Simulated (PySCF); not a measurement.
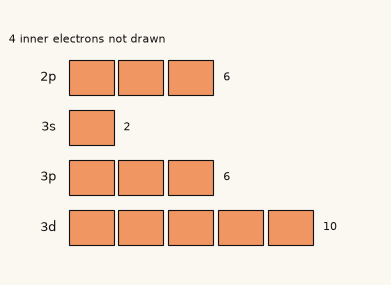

Fig. 1: The outer shells of the nominal configuration: a box for each of the 2l + 1 orbitals, shaded by the share of the shell that is filled, with the electron count at the right.

# Atomic calculation, with input and output: Cu⁺

- system: Cu⁺, configuration 1s2 2s2 2p6 3s2 3p6 3d10, multiplicity 1.
- method: unrestricted HF, aug-cc-pwCVTZ-DK, spin-free X2C-1e, Gaussian nucleus (PySCF)

### The input
```python
from pyscf import gto, scf, dft, mp, cc
import basis_set_exchange as bse
mol = gto.M(atom="Cu 0 0 0", charge=1, spin=0, symmetry="D2h",
            basis=gto.basis.parse(bse.get_basis("aug-cc-pwCVTZ-DK", elements=["Cu"], fmt="nwchem")),
            nucmod="G")
mf = scf.UHF(mol).sfx2c1e()
mf.irrep_nelec = {'Ag': (5, 5), 'B1g': (1, 1), 'B2g': (1, 1), 'B3g': (1, 1), 'B1u': (2, 2), 'B2u': (2, 2), 'B3u': (2, 2)}
mf.kernel()
```

The script is an equivalent of what the driver set up; the driver started from orbitals of its own, so the log can be shorter than this script's would be, and it computed the properties (radii, ⟨L²⟩, response) afterwards. It held the occupations shell by shell, which the script's counts by irreducible representation don't always enforce.

Hardware: 1 CPU thread, shared host.

### Output (extracts)
```
damping factor = 0
level_shift factor = 0
DIIS = <class 'pyscf.scf.diis.CDIIS'>
diis_start_cycle = 1
diis_space = 10
diis_damp = 0
SCF conv_tol = 1e-09
SCF conv_tol_grad = None
number electrons alpha = 14  beta = 14
cycle= 1 E= -1652.90775562259  delta_E= 2.27e-12  |g|= 6.01e-06  |ddm|= 5.28e-06
converged SCF energy = -1652.90775562259  <S^2> = -2.4868996e-14  2S+1 = 1
```

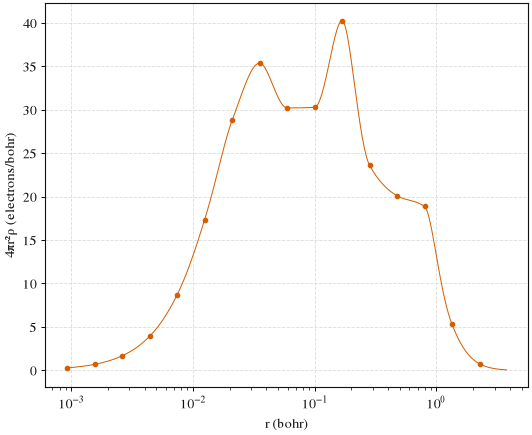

Fig. 2: Spherically averaged radial density 4πr²ρ of the mean field; markers are the stored points, which are sparse, and the line is a monotone interpolation between them. The largest stored value is 40.2 electrons/bohr at r = 0.17 bohr. Root-mean-square radii of the shells: 1s 0.0601, 2p 0.228, 2s 0.254, 3s 0.767, 3p 0.819, 3d 1.14 bohr.

### Key numbers

- outcome: converged
- total energy: −1652.9078 hartree
- SCF iterations: 1
- CPU time: 2.1 s (integrals apart)
